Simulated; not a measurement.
# Random alloy of the monoclinic HfO2 with Si on Hf sites line, x = 0.125 (96 atoms): a single point, part 2 of 2

Wanted: forces, charges and levels of random alloy of the monoclinic HfO2 with Si on Hf sites line, x = 0.125 (96 atoms).

Kohn-Sham DFT, PBE, PAW (set soft_2), plane waves.

The cell: 28 Hf, 64 O and 4 Si. The host structure and its lattice constant were typed by rule, without a check against the phase diagram. The Brillouin zone is sampled at Γ only, in a cell whose shortest periodic width is 10 Å. No spin–orbit coupling is included.

So far. Step 2 (Plane-wave single point): The stored curve holds about 904 of the 1128 electrons; the rest, give or take the few that broadening carries across the Fermi level, lie in deeper levels below its range.

### 2. Plane-wave single point (continued)

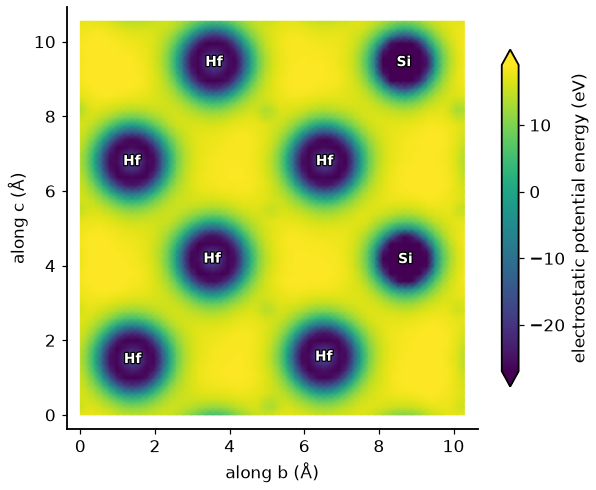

Electrostatic potential energy in the bc plane at fractional x = 0.359, with atoms of Hf and Si within 0.2 Å of it. With pseudopotentials it is smooth inside the atoms' cores, unlike the true potential. The map starts off the cell's origin, so that atoms lie inside it.

Mean Löwdin charges: Hf +1.42, O -0.66, Si +1.39 e.

### 3. Distances and neighbours

Bonds and neighbours are counted at the geometry of the runs.

Density 9.34 g/cm³, 11.36 Å³ an atom.

Pair distribution functions g(r), in bins of 0.2 Å:

| r (Å) | total | O-O | O-Hf | O-Si | Hf-Hf | Hf-Si | Si-Si |
| --- | --- | --- | --- | --- | --- | --- | --- |
| 1.90 | 0.19 | 0.00 | 0.43 | 0.43 | 0.00 | 0.00 | 0.00 |
| 2.10 | 3.29 | 0.00 | 7.37 | 7.62 | 0.00 | 0.00 | 0.00 |
| 2.30 | 1.17 | 0.00 | 2.66 | 2.33 | 0.00 | 0.00 | 0.00 |
| 2.50 | 0.97 | 2.19 | 0.00 | 0.00 | 0.00 | 0.00 | 0.00 |
| 2.70 | 1.03 | 2.31 | 0.00 | 0.00 | 0.00 | 0.00 | 0.00 |
| 2.90 | 1.27 | 2.85 | 0.00 | 0.00 | 0.00 | 0.00 | 0.00 |
| 3.10 | 0.14 | 0.32 | 0.00 | 0.00 | 0.00 | 0.00 | 0.00 |
| 3.30 | 0.56 | 0.60 | 0.00 | 0.00 | 2.79 | 2.12 | 0.00 |
| 3.50 | 1.20 | 0.80 | 0.52 | 0.54 | 5.27 | 6.47 | 4.49 |
| 3.70 | 1.12 | 0.92 | 1.61 | 1.59 | 0.00 | 0.00 | 0.00 |
| 3.90 | 1.46 | 1.08 | 1.43 | 1.45 | 3.10 | 3.01 | 3.52 |
| 4.10 | 0.91 | 1.38 | 0.56 | 0.50 | 0.41 | 0.48 | 0.00 |
| 4.30 | 0.98 | 0.34 | 1.86 | 1.83 | 0.00 | 0.00 | 0.00 |
| 4.50 | 1.34 | 0.50 | 2.34 | 2.38 | 0.66 | 0.77 | 0.00 |
| 4.70 | 0.68 | 1.10 | 0.44 | 0.46 | 0.00 | 0.00 | 0.00 |
| 4.90 | 0.83 | 0.27 | 1.59 | 1.64 | 0.00 | 0.00 | 0.00 |
| 5.10 | 1.03 | 1.54 | 0.26 | 0.26 | 2.07 | 2.22 | 0.00 |
| 5.30 | 1.21 | 1.91 | 0.58 | 0.53 | 0.99 | 0.70 | 3.90 |
| 5.50 | 1.02 | 1.16 | 1.13 | 1.13 | 0.00 | 0.00 | 0.00 |
| 5.70 | 1.07 | 0.87 | 1.07 | 1.04 | 1.81 | 2.11 | 1.62 |
| 5.90 | 0.83 | 0.77 | 0.84 | 0.93 | 1.00 | 0.90 | 0.00 |
| 6.10 | 0.92 | 1.19 | 0.67 | 0.68 | 0.86 | 0.52 | 2.89 |
| 6.30 | 0.94 | 1.42 | 0.39 | 0.34 | 1.25 | 1.47 | 0.00 |
| 6.50 | 1.09 | 0.44 | 1.54 | 1.60 | 1.80 | 2.10 | 0.00 |
| 6.70 | 1.02 | 1.18 | 0.89 | 0.74 | 0.98 | 0.95 | 1.18 |
| 6.90 | 1.00 | 0.35 | 1.82 | 1.86 | 0.31 | 0.17 | 1.17 |
| 7.10 | 0.56 | 0.62 | 0.53 | 0.61 | 0.41 | 0.38 | 0.00 |
| 7.30 | 1.48 | 1.58 | 1.16 | 1.13 | 2.29 | 2.55 | 1.04 |

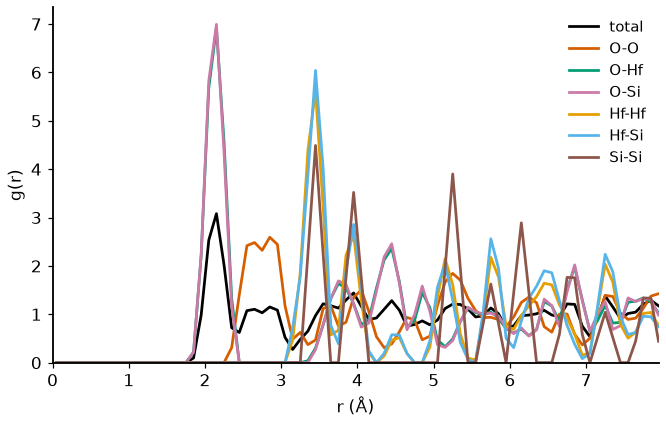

Pair distribution functions, lightly smoothed.

The surroundings of O43, which bears the longest force, nearest first, numbered as they follow in the input and with coordinates relative to it.

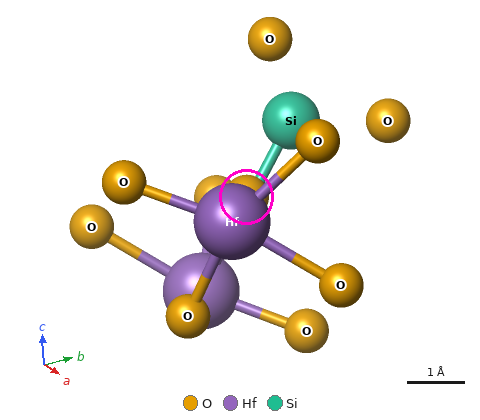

The atoms of the table, within 2.9 Å (arrows a, b, c point along x, y, z); some may hide others; the central atom is ringed.

| atom | x | y | z | distance (Å) | Löwdin charge (e) | Fx | Fy | Fz (eV/Å) |
| --- | --- | --- | --- | --- | --- | --- | --- | --- |
| O43 | 0.00 | 0.00 | 0.00 | 0.00 | -0.64 | -2.29 | 2.48 | 1.29 |
| Hf88 | 1.67 | -1.06 | 0.30 | 2.00 | 1.41 | 1.08 | -0.40 | 0.98 |
| Si39 | -1.17 | 1.47 | 0.75 | 2.02 | 1.38 | 1.56 | 0.10 | 0.97 |
| Hf38 | -0.74 | -0.65 | -1.87 | 2.11 | 1.43 | -0.99 | -0.18 | -0.15 |
| O89 | 0.99 | -1.71 | -1.56 | 2.52 | -0.62 | -0.80 | 0.29 | -0.32 |
| O45 | -2.34 | 0.47 | -0.86 | 2.53 | -0.68 | 0.65 | 0.35 | 0.59 |
| O42 | 0.45 | 0.80 | -2.55 | 2.71 | -0.63 | -0.73 | 0.95 | -1.90 |
| O30 | -0.46 | 0.84 | 2.65 | 2.81 | -0.64 | -0.47 | 0.65 | -2.15 |
| O68 | 0.57 | 2.55 | 1.07 | 2.83 | -0.65 | -0.70 | 0.68 | -1.93 |
| O92 | 0.57 | -2.60 | 1.02 | 2.85 | -0.64 | -0.50 | -0.05 | -0.02 |
| O47 | -1.81 | -2.20 | -0.67 | 2.93 | -0.69 | 0.05 | 0.50 | -0.04 |
| O93 | 2.76 | 0.48 | -0.88 | 2.93 | -0.67 | 0.30 | -0.48 | 0.18 |
| O96 | 2.35 | 0.37 | 1.73 | 2.94 | -0.68 | 0.05 | 0.00 | -0.10 |

### 4. What came out

```
free energy per atom                             : -4991.7003 eV/atom
density                                          : 9.342 g/cm³
pressure                                         : 3.58 GPa
r.m.s. force component                           : 0.8011 eV/Å
gap (highest filled to lowest empty level) : 2.067 eV
wall time of the 1 DFT run                       : 21 s
```

In words: Between filled and empty levels lie 2.07 eV at Γ alone; the mesh holds the band edges only if they fold onto it, so the gap at this level can be narrower or closed.

Caveats: The geometry was built by rule, was displaced at random and isn't relaxed at this level: its force components are 0.80 eV/Å r.m.s. The pressure of 3.6 GPa belongs to a cell and atoms that aren't relaxed at this level.

The run (SCF and DOS, PBE, Hf7SiO16, 96 atoms, k-mesh 1×1×1, cutoff 420 eV) took 21 s on 4 threads of Intel Xeon 6975P-C (Granite Rapids), shared host.

[Logs are printed without paths, hosts, clocks, repeated set-up lines and the standing remarks that a program may print on its own settings, such as how far it seeks lower states.]

[Hosts, paths, dates, database ids (printed as entryN), source tags and the programs' standing remarks are cut or masked in the printed files.]
